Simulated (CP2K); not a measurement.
**MNDOD run of IBr (iodine monobromide)**

What is the vertical ionisation energy of IBr (iodine monobromide) at MNDOD? 

Program for the calculation: CP2K 2026.2.

2 further runs of the same task are left out: 2 that didn't finish.

## Step 1: The system as given

IBr has 2 atoms, charge 0, and is taken as a singlet. As SMILES, `BrI`. The shape is that of a GFN2-xTB optimisation.

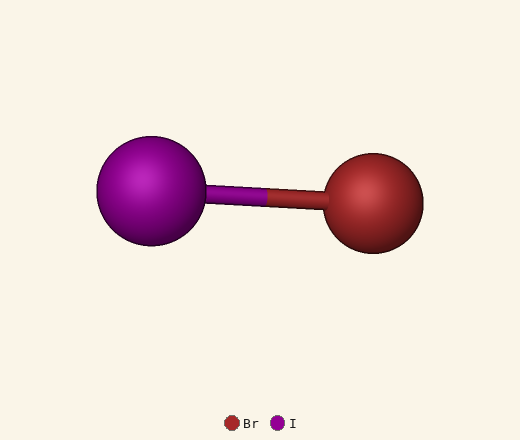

Viewed from a chosen angle; bromine red, iodine purple.

## Step 2: Energy and forces at MNDOD

calc.inp

```
&GLOBAL
 PROJECT_NAME calc
 RUN_TYPE ENERGY_FORCE
 PRINT_LEVEL MEDIUM
&END GLOBAL

&FORCE_EVAL
 METHOD QS
 &DFT
  &QS
   METHOD MNDOD
   EPS_DEFAULT 1.0E-10
   &SE
    &COULOMB
     CUTOFF [angstrom] 50
     RC_RANGE [angstrom] 0
    &END COULOMB
    &EXCHANGE
     CUTOFF [angstrom] 50
     RC_RANGE [angstrom] 0
    &END EXCHANGE
   &END SE
  &END QS
  ! isolated system
  &POISSON
   PERIODIC NONE
   POISSON_SOLVER ANALYTIC
  &END POISSON
  &SCF
   SCF_GUESS ATOMIC
   EPS_SCF 1.0E-06
   MAX_SCF 40
   &OT
    MINIMIZER DIIS
    PRECONDITIONER FULL_ALL
   &END OT
   &OUTER_SCF
    EPS_SCF 1.0E-06
    MAX_SCF 8
   &END OUTER_SCF
  &END SCF
  ! extra output
  &PRINT
   &MOMENTS
    PERIODIC F
    REFERENCE COM
    MAX_MOMENT 1
   &END MOMENTS
   &MO_CUBES
    NLUMO 5
    NHOMO -1
    WRITE_CUBE F
   &END MO_CUBES
   &HIRSHFELD OFF
   &END HIRSHFELD
  &END PRINT
 &END DFT
 ! structure
 &SUBSYS
  ! box in angstrom
  &CELL
   ABC 12 12 14.5
   PERIODIC NONE
  &END CELL
  &COORD
   Br     0.000000     0.000000     0.000000
   I      0.000000     0.000000     2.457970
  &END COORD
  &TOPOLOGY
   &CENTER_COORDINATES
   &END CENTER_COORDINATES
  &END TOPOLOGY
 &END SUBSYS
 &PRINT
  &FORCES ON
  &END FORCES
 &END PRINT
&END FORCE_EVAL
```

The run is started by

```console
$ OMP_NUM_THREADS=1 cp2k.psmp -i calc.inp > calc.out 2>&1
```

The log of the run:

```text
CP2K| version string:                                       CP2K version 2026.2
[...]
 GLOBAL| Method name                                                        CP2K
[...]
 GLOBAL| Run type                                                   ENERGY_FORCE
[...]
                             - Atoms:                                          2
[...]
                             - Spherical basis functions:                     18
[...]
 Number of electrons:                                                         14
[...]
     1 OT DIIS     0.15E+00    0.0     0.08500580       -17.3371167657 -1.73E+01
[...]
    17 OT DIIS     0.15E+00    0.0     0.00000052       -17.6026671493 -1.06E-10
  *** SCF run converged in    17 steps ***
  Core-core repulsion energy [eV]:                            262.26951628479299
  Core Hamiltonian energy [eV]:                              -786.77678220560654
  Two-electron integral energy [eV]:                           91.02866644276411
  Electronic energy [eV]:                                    -741.26244898422453
  Total energy [eV]:                                         -478.99293269943149
  Atomic reference energy [eV]:                               479.53006761569708
  Heat of formation [kcal/mol]:                                12.38662641011515
[...]
 SE_DIPOLE| Moment [Debye]         -0.00000041      -0.00000073      -0.91008864
 SE_DIPOLE| Derivative [a.u.]       0.00000000       0.00000000       0.00000000
 *** WARNING in qs_scf_post_se.F:140 :: Printing of MO cube files not ***
 *** implemented for Semi-Empirical method.                           ***
 ENERGY| Total FORCE_EVAL ( QS ) energy [hartree]            -17.602667149328717
 FORCES| Atomic forces [hartree/bohr]
 FORCES|   Atom     x               y               z               |f|
 FORCES|      1  4.41490689E-08  1.54861100E-07  8.40391638E-05   8.40393181E-05
 FORCES|      2 -4.41490689E-08 -1.54861100E-07 -8.40391638E-05   8.40393181E-05
 FORCES| Sum     0.00000000E+00  0.00000000E+00  0.00000000E+00
 FORCES| Total atomic force                                       0.00000000E+00
[...]
```

Wall time 1 s (1 thread of Intel Xeon 6975P-C (Granite Rapids), shared host); peak memory 0.18 GiB.

## Step 3: The doublet cation at the same level

mol.inp

```
&GLOBAL
   PROJECT mol
   RUN_TYPE ENERGY_FORCE
   PRINT_LEVEL MEDIUM
&END GLOBAL

&FORCE_EVAL
   METHOD QS
   &DFT
      CHARGE 1
      MULTIPLICITY 2
      LSD T
      &QS
         METHOD MNDOD
         EPS_DEFAULT 1.0E-10
         &SE
            &COULOMB
               CUTOFF [angstrom] 50
               RC_RANGE [angstrom] 0
            &END COULOMB
            &EXCHANGE
               CUTOFF [angstrom] 50
               RC_RANGE [angstrom] 0
            &END EXCHANGE
         &END SE
      &END QS
      &POISSON
         PERIODIC NONE
         POISSON_SOLVER ANALYTIC
      &END POISSON
      &SCF
         SCF_GUESS ATOMIC
         EPS_SCF 1.0E-06
         MAX_SCF 100
         ADDED_MOS 8
         &DIAGONALIZATION
            ALGORITHM STANDARD
         &END DIAGONALIZATION
         &MIXING
            METHOD DIRECT_P_MIXING
            ALPHA 0.4
         &END MIXING
      &END SCF
      &PRINT
         &MOMENTS
            PERIODIC F
            REFERENCE COM
            MAX_MOMENT 1
         &END MOMENTS
         &MO ON
            ENERGIES T
            OCCUPATION_NUMBERS T
            NDIGITS 6
            &EACH
               QS_SCF 0
            &END EACH
            ADD_LAST NUMERIC
         &END MO
         &HIRSHFELD OFF
         &END HIRSHFELD
      &END PRINT
   &END DFT
   &SUBSYS
      &CELL
         ABC [angstrom] 12 12 14.5
         PERIODIC NONE
      &END CELL
      &COORD
         Br     0.000000     0.000000     0.000000
         I      0.000000     0.000000     2.457970
      &END COORD
      &TOPOLOGY
         &CENTER_COORDINATES
         &END CENTER_COORDINATES
      &END TOPOLOGY
   &END SUBSYS
   &PRINT
      &FORCES ON
      &END FORCES
   &END PRINT
&END FORCE_EVAL
```

The run is started by

```console
$ OMP_NUM_THREADS=1 cp2k.psmp -i mol.inp > mol.out 2>&1
```

The log of the run:

```text
CP2K| version string:                                       CP2K version 2026.2
[...]
 GLOBAL| Method name                                                        CP2K
[...]
 GLOBAL| Run type                                                   ENERGY_FORCE
[...]
                             - Atoms:                                          2
[...]
                             - Spherical basis functions:                     18
[...]
 Number of electrons:                                                          7
[...]
     1 P_Mix/Diag. 0.40E+00    0.0     0.48266665       -17.4261404292 -1.74E+01
[...]
    18 DIIS/Diag.  0.25E-06    0.0     0.00000072       -17.2478768201 -1.74E-12
  *** SCF run converged in    18 steps ***
  Core-core repulsion energy [eV]:                            262.26951628479299
  Core Hamiltonian energy [eV]:                              -735.81063798816479
  Two-electron integral energy [eV]:                            8.40504968205622
  Electronic energy [eV]:                                    -731.60811314713669
  Total energy [eV]:                                         -469.33859686234365
  Atomic reference energy [eV]:                               479.53006761569708
  Heat of formation [kcal/mol]:                               235.02091740576870
[...]
 SE_DIPOLE| Moment [Debye]          0.00000000      -0.00000000      -2.40270906
 SE_DIPOLE| Derivative [a.u.]       0.00000000       0.00000000       0.00000000
 ENERGY| Total FORCE_EVAL ( QS ) energy [hartree]            -17.247876820100011
 FORCES| Atomic forces [hartree/bohr]
 FORCES|   Atom     x               y               z               |f|
 FORCES|      1  6.02879067E-19 -1.57715914E-17  7.74406607E-03   7.74406607E-03
 FORCES|      2 -6.02879067E-19  1.57715914E-17 -7.74406607E-03   7.74406607E-03
 FORCES| Sum     0.00000000E+00  0.00000000E+00  0.00000000E+00
 FORCES| Total atomic force                                       0.00000000E+00
[...]
```

Wall time 0.94 s (1 thread of Intel Xeon 6975P-C (Granite Rapids), shared host); peak memory 0.19 GiB.

## Step 4: What came out

Level: MNDOD.

| quantity | value |
| --- | --- |
| singlet IBr: total energy | -17.60267 Eh |
| singlet IBr: dipole moment | 0.91 D |
| singlet IBr: heat of formation | 12.4 kcal/mol |
| singlet IBr: largest force on an atom | 0.004 eV/Å |
| doublet cation: total energy | -17.24788 Eh |
| doublet cation: HOMO energy (highest over α and β) | -15.39 eV |
| doublet cation: LUMO energy (lowest over α and β) | -9.54 eV |
| doublet cation: heat of formation | 235.0 kcal/mol |
| doublet cation: largest force on an atom | 0.398 eV/Å |
| vertical ionisation energy (to the doublet cation) | 9.654 eV |

What this shows: Removing an electron at fixed nuclei costs 9.65 eV (223 kcal/mol).
